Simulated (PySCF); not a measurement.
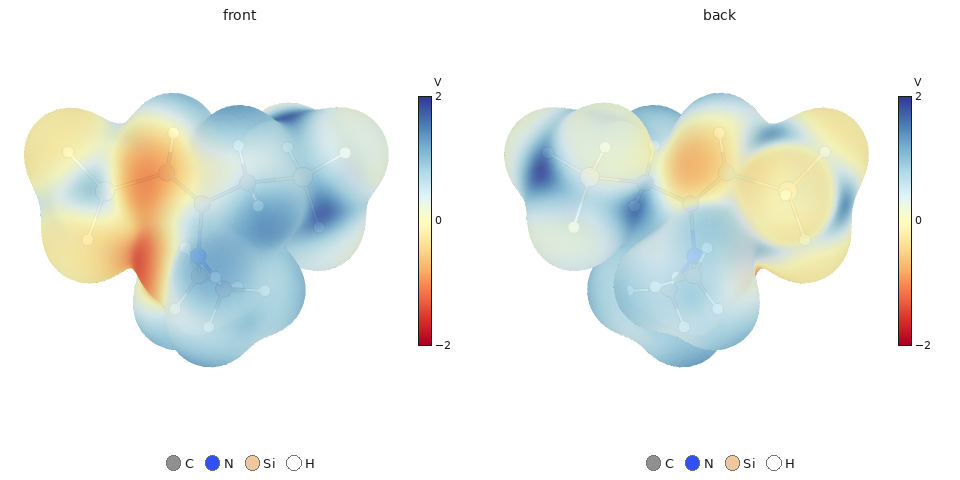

C5H15NSi2 (SMILES CN(C)/C(=C\[SiH3])C[SiH3]). The molecular electrostatic potential painted on the density surface at 0.004 e/bohr³, seen from the front and from behind; the colour scale runs from red (negative) to blue (positive).

Geometry: GFN2-xTB.

Method: PBE0/pcSseg-1, SCF density, gas phase, non-relativistic (PySCF).

```yaml
atoms:
  - { symbol: C, position_ang: [-1.3106, -1.7372, 0.1641] }
  - { symbol: N, position_ang: [-0.9411, -0.3473, 0.0496] }
  - { symbol: C, position_ang: [-1.3739, 0.2283, -1.2046] }
  - { symbol: C, position_ang: [0.2837, 0.0776, 0.5728] }
  - { symbol: C, position_ang: [0.4670, 1.3583, 0.9322] }
  - { symbol: Si, position_ang: [-0.8270, 2.6987, 1.0194] }
  - { symbol: C, position_ang: [1.4043, -0.9167, 0.6980] }
  - { symbol: Si, position_ang: [2.3162, -1.1043, -0.9679] }
  - { symbol: H, position_ang: [-2.3750, -1.8231, -0.0603] }
  - { symbol: H, position_ang: [-1.1548, -2.0784, 1.1865] }
  - { symbol: H, position_ang: [-0.7656, -2.3960, -0.5276] }
  - { symbol: H, position_ang: [-1.0725, -0.3987, -2.0563] }
  - { symbol: H, position_ang: [-2.4620, 0.3189, -1.2118] }
  - { symbol: H, position_ang: [-0.9425, 1.2154, -1.3327] }
  - { symbol: H, position_ang: [1.4603, 1.6209, 1.2739] }
  - { symbol: H, position_ang: [-0.4701, 3.6005, 2.1214] }
  - { symbol: H, position_ang: [-2.1537, 2.1294, 1.2594] }
  - { symbol: H, position_ang: [-0.8823, 3.5095, -0.2099] }
  - { symbol: H, position_ang: [2.1124, -0.5677, 1.4506] }
  - { symbol: H, position_ang: [1.0433, -1.8881, 1.0320] }
  - { symbol: H, position_ang: [1.4205, -1.6880, -1.9720] }
  - { symbol: H, position_ang: [2.7574, 0.2118, -1.4265] }
  - { symbol: H, position_ang: [3.4613, -1.9967, -0.7801] }
```

**Which sites attract a positive test charge, and which a negative one?**

A positive charge is drawn to the negative regions and a negative charge to the positive ones. The most negative region (about −1.2 V) lies over N2, the most positive (about +1.7 V) over Si8. N2 is a likely acceptor of a hydrogen bond.

**How polar is the molecule by this calculation?**

Its dipole moment is 2.17 D.

Run time: the PBE0/pcSseg-1 NMR shielding run behind this (23 atoms in its input) took 62 s of wall time on one thread of Arm Neoverse V1, with a peak memory of 1 GiB. The host was shared with other jobs, which can slow a run.
